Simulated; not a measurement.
## TiSi: single-point calculation

- system: TiSi (8 atoms in the cell)
- method: DFT, PBE, plane waves, PAW, no spin polarisation

The structure was made by a generator, so it may or may not be a known phase.

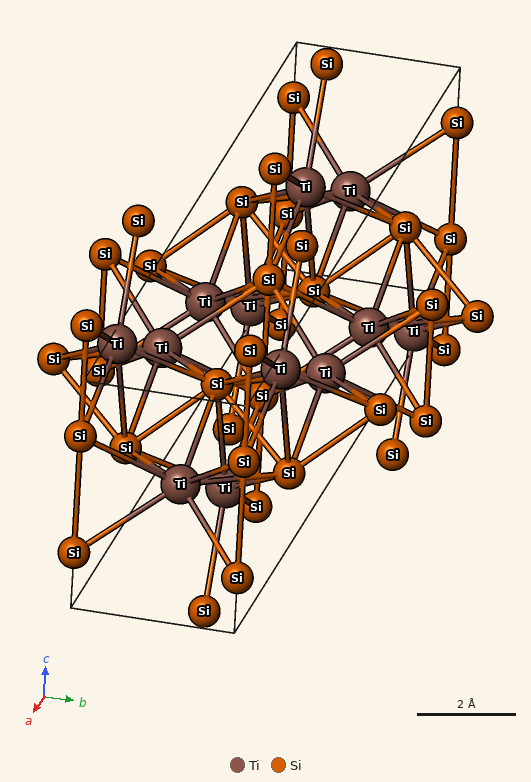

*The structure as given in the input (ball-and-stick view of the cell 2 times as large as that of the calculation, set on its symmetry axes, seen at an oblique angle; bonded neighbours outside the cell are drawn too). An atom can appear more than once, as a periodic image.*

Near neighbours in the periodic cell (some may lie outside the picture): Ti has 6 Si at 2.54 to 2.83 Å; Ti has 7 Si at 2.59 to 2.71 Å; Si has 2 Si at 2.42 to 2.55 Å and 6 Ti at 2.63 to 2.66 Å; Si has 2 Si at 2.37 Å and 7 Ti at 2.54 to 2.83 Å.

## The input
```yaml
crystal:
  lattice:
    - [7.3545073691, -1.7593962374, 0.0009426244]
    - [7.3545073691, 1.7593962374, 0.0009426244]
    - [-0.8847679808, 0.0, 4.8887133896]
  atoms:
    - { symbol: Ti, position: [0.1626710517, 0.1626710517, 0.0800508835] }
    - { symbol: Ti, position: [0.3949726779, 0.3949726779, 0.4437363492] }
    - { symbol: Ti, position: [0.6050273221, 0.6050273221, 0.5562636508] }
    - { symbol: Ti, position: [0.8373289483, 0.8373289483, 0.9199491165] }
    - { symbol: Si, position: [3.1112e-06, 3.1112e-06, 0.2437353959] }
    - { symbol: Si, position: [0.2360022891, 0.2360022891, 0.6471456652] }
    - { symbol: Si, position: [0.9999968888, 0.9999968888, 0.7562646041] }
    - { symbol: Si, position: [0.7639977109, 0.7639977109, 0.3528543348] }
basis:
  ecutwfc: 420
kpoints:
  mp_grid: { grid: [12, 12, 8] }
hamiltonian:
  xc: pbe
scf:
  occupations: { method: gaussian, width: 0.1 }
  lower_state_search: light
output:
  forces: true
  eigenvalues: true
  stress: true
```

Machine: 1 thread of AMD EPYC (Zen 3), 189 GiB of memory available, shared host.

Run as:
```bash
dft run input.yaml --threads 1 --pin off --max-ram 2560MiB --backend cpu --events-out ev --progress --plain --runs-dir out
```

## The program's output
```
basis.fft_grid_basis auto: the FFT boxes are laid along the combinations [[1, -1, 0], [0, 1, 0], [0, 0, 1]] of the cell's own vectors, 3.519, 7.562 and 4.968 Å long. The dense box has 24×54×36 points. Along the cell's own vectors, as sized, it would have 54×54×36, 2.25 times as many. Of the 4 symmetry operations that the crystal satisfies within crystal.symmetry.tolerance (time reversal apart; of a slab, those that keep its plane) the dense box along the cell's own vectors carries 4, and the one as laid loses 2 of those. basis.fft_grid_basis: typed keeps the cell's own vectors: state it where this run's energies or levels are differenced outside the engine with another run's, or held beside a run that keeps those vectors.
Engine: dft, x86_64-unknown-linux-gnu
Pseudopotentials: kind: paw
Pseudopotential: Ti, paw, valence charge 12, recommended cutoff 420 eV (normal), Ti.paw
Pseudopotential: Si, paw, valence charge 4, recommended cutoff 420 eV (normal), Si.paw
Functional definition: PBE
  parameter kappa = 0.804
  parameter beta = 0.06672455060314922
  exchange = pbe_x(kappa = kappa, mu = beta*pi^2/3)
  correlation = pbe_c(beta = beta)
Crystal: 8 atoms, lattice volume = 126.518 Å³
Basis set: ecut = 420 eV, 2471 PW (Γ), FFT grids on a1−a2, a2, a3, exchange–correlation on 48×108×72 points (8 copies of the dense FFT grid, shifted against one another)
Bands: 40, of which v1, the nominal top of the filled ones, is band 32 counted from 1 (31 counted from 0)
Symmetry: 4 space group operations
Space group: C2/m (ITA 12), of the structure as read, at distance tolerance 5.0e-5 Å
k-points: 320 of 1152
Non-local potential: Ti, projectors of the file, l = 0: 3, l = 1: 2, l = 2: 3, l = 3: 1
Non-local potential: Si, projectors of the file, l = 0: 2, l = 1: 2, l = 2: 2
PAW form: soft (Blöchl's): semilocal exchange-correlation on the pseudo side does not see the compensation charge
PAW one-centre angular grid: Ti, 590 points (default); XC on 64 Gauss nodes
PAW one-centre angular grid: Si, 110 points (default); XC on 64 Gauss nodes
Initial density: superposition of atomic densities (neutral atoms: chi_scale 0, normalization atom), corrected by the library's trained network
Initial wavefunctions: pseudopotential atomic-orbital guess
Functional: x = pbe(κ = 0.804, μ = 0.2195149727645171), c = pbe(β = 0.06672455060314922)
SCF iter   1: F=—  HF=-12546.662328 eV  |F-HF|=—  |Δ(HF+E_count)|=         —  Δρ=4.20e-3  dr2=2.75e-2  ethr=1.77e-3  ⟨swp⟩=6.2  Hψ=54638  notcnv=0
preconditioner: auto → Kerker (q_TF=auto, 2.435 Å⁻¹)  [metal: Δε(μ)=0.004 eV  Ē_g=4.936 eV  σ=0.100 eV  W_gap=0.02  n_scr=30 (ndim 8)  ℏωp=18.7 eV  f_vac=0.000  D(μ)=6.23/eV (n_scr^D=58)]
SCF iter   2: F=—  HF=-12546.658327 eV  |F-HF|=—  |Δ(HF+E_count)|=   4.00e-3  Δρ=2.09e-3  dr2=9.01e-3  ethr=4.29e-5  ⟨swp⟩=2.0  Hψ=16695  notcnv=0  defer=1
SCF iter   3: F=—  HF=-12546.656712 eV  |F-HF|=—  |Δ(HF+E_count)|=   1.62e-3  Δρ=7.44e-4  dr2=1.38e-3  ethr=1.41e-5  ⟨swp⟩=2.2  Hψ=15578  notcnv=0  defer=1
SCF iter   4: F=—  HF=-12546.656409 eV  |F-HF|=—  |Δ(HF+E_count)|=   3.02e-4  Δρ=2.01e-4  dr2=1.32e-4  ethr=2.15e-6  ⟨swp⟩=2.0  Hψ=16101  notcnv=0  defer=1
SCF iter   5: F=—  HF=-12546.656388 eV  |F-HF|=—  |Δ(HF+E_count)|=   2.09e-5  Δρ=7.23e-5  dr2=1.04e-5  ethr=2.07e-7  ⟨swp⟩=2.1  Hψ=15620  notcnv=0  defer=1
SCF iter   6: F=—  HF=-12546.656388 eV  |F-HF|=—  |Δ(HF+E_count)|=   1.19e-7  Δρ=2.23e-5  dr2=1.18e-6  ethr=1.63e-8  ⟨swp⟩=2.0  Hψ=16765  notcnv=0  defer=1
SCF iter   7: F=-12546.656388 eV  HF=-12546.656388 eV  |F-HF|=7.95e-9  |Δ(HF+E_count)|=   2.20e-9  Δρ=6.62e-6  dr2=8.21e-8  ethr=1.56e-10  ⟨swp⟩=9.3  Hψ=56969  notcnv=0
SCF 1 converged in 7 iterations: F = -12546.656388 eV  dr2 = 8.21e-8
  greatest PAW one-centre occupation: 0.999 electrons in one spin orbital (limit 2), on the Ti atom at site 2 (counted from 0), in its partial waves of l = 0
SCF converged after 7 iterations
Free energy (F): -12546.656388 eV
Harris-Foulkes:  -12546.656388 eV  (|F-HF|=7.95e-9)
Internal energy: -12546.624509 eV  (E = F + TS)
E sigma→0 (E₀):  -12546.640449 eV
Entropy (-TS):   -0.031879 eV (-3.985 meV/atom)
Fermi energy:    11.647111 eV
--- Per-component energies (eV) ---
  E_band       = -612.413971
  E_kinetic    = 1259.667291
  E_local      = -4018.900317  (includes V_loc(G=0)·N_el)
  E_nonlocal   = 135.451065
  E_hartree    = 1693.889456
  E_xc         = -616.938602
  E_vxc        = -683.308159  (∫ρ·V_xc dr)
  E_paw        = -6241.481830  (= ΣΔE_a)
  E_vpaw       = -693.106917  (= ΣTr[D̂ρ^β])
  E_aug_tail   = 0.000520  (compensation charges beyond the density's cutoff)
  E_ewald      = -4758.312093
  E_smearing   = -0.031879  (= −TS)
  E_closure    = -0.000000  (closes the sum)
  Σ components = -12546.656388   (vs F -12546.656388, Δ=0.00e0)
--- Forces (eV/Å), atoms counted from 1 ---
  atom   1  Ti     0.00083230     0.00000000     0.00193462
  atom   2  Ti     0.00076785     0.00000000     0.00014822
  atom   3  Ti    -0.00076785    -0.00000000    -0.00014822
  atom   4  Ti    -0.00083230    -0.00000000    -0.00193462
  atom   5  Si     0.00015160     0.00000000     0.00178093
  atom   6  Si    -0.00453768    -0.00000000     0.00373940
  atom   7  Si    -0.00015160    -0.00000000    -0.00178093
  atom   8  Si     0.00453768     0.00000000    -0.00373940
  max |Σ_I F_I| component: 4.34e-19 eV/Å
--- Stress (GPa, compression-positive) ---
        0.009750       0.000000       0.004541
        0.000000       0.000014      -0.000000
        0.004540      -0.000000      -0.001228
  P = ⅓ Tr σ = 0.0028 GPa (0.028 kbar)
--- Band table (eV; the first three rows and the last of 320) ---
  k-point 0: bands = ["-45.0164", "-45.0074", "-44.9194", "-44.9077", "-21.3629", "-21.3407", "-21.3273", "-21.2979", "-21.2884", "-21.2854", "-21.2419", "-21.2102", "-21.2082", "-21.1266", "-21.1011", "-21.1003", "0.2467", "1.9791", "5.3158", "6.4810", "6.7159", "6.8354", "8.0316", "9.3097", "9.4081", "9.9817", "10.5360", "10.5549", "10.7236", "11.0497", "11.3741", "11.4855", "11.8954", "12.6366", "12.6851", "12.7411", "12.8627", "13.1737", "13.4705", "13.7441"]
  k-point 1: bands = ["-45.0160", "-45.0071", "-44.9199", "-44.9080", "-21.3656", "-21.3355", "-21.3230", "-21.2951", "-21.2854", "-21.2835", "-21.2412", "-21.2131", "-21.2111", "-21.1286", "-21.1086", "-21.1009", "0.3102", "2.0349", "5.2495", "5.6447", "6.3320", "7.9768", "8.3677", "9.2945", "9.4353", "9.9261", "10.3628", "10.5731", "10.7219", "11.0645", "11.3854", "11.5874", "11.8608", "12.5081", "12.6187", "12.7661", "12.9517", "13.1687", "13.5177", "13.7269"]
  k-point 2: bands = ["-45.0150", "-45.0064", "-44.9209", "-44.9087", "-21.3675", "-21.3297", "-21.3117", "-21.2873", "-21.2780", "-21.2768", "-21.2365", "-21.2216", "-21.2192", "-21.1369", "-21.1235", "-21.1051", "0.4779", "2.2060", "4.5361", "5.0865", "6.3242", "8.9262", "9.0641", "9.2617", "9.4872", "9.7157", "10.2885", "10.5721", "10.6291", "11.1935", "11.4086", "11.7883", "11.8214", "12.3556", "12.4752", "12.7734", "12.8215", "13.1852", "13.5652", "13.6121"]
  k-point 319: bands = ["-45.0135", "-45.0053", "-44.9222", "-44.9099", "-21.3632", "-21.3261", "-21.2916", "-21.2723", "-21.2704", "-21.2521", "-21.2469", "-21.2357", "-21.2215", "-21.1621", "-21.1513", "-21.1037", "0.8490", "2.6994", "3.0563", "4.5877", "7.6934", "7.9858", "9.1301", "9.2920", "9.6656", "9.9514", "10.6110", "11.0862", "11.2385", "11.3230", "11.6001", "11.6784", "11.7529", "12.1417", "12.3798", "12.4341", "12.5410", "12.9910", "13.3548", "13.7992"]
```

## Key numbers

```json
{"quantity": "outcome", "value": "converged"}
{"quantity": "space group (tolerance 0.01 Å)", "value": "C2/m (12)"}
{"quantity": "electrons treated", "value": "64"}
{"quantity": "free energy", "value": "−12546.6564 eV"}
{"quantity": "Fermi energy", "value": "11.647 eV"}
{"quantity": "gap on the k-point mesh", "value": "none (metallic)"}
{"quantity": "pressure", "value": "0.00 GPa"}
{"quantity": "largest force (length of the vector)", "value": "0.006 eV/Å"}
{"quantity": "wall time", "value": "2.6 min"}
{"quantity": "peak memory", "value": "1.2 GiB"}
```

Settings chosen away from the usual ones: scf.lower_state_search set to light.
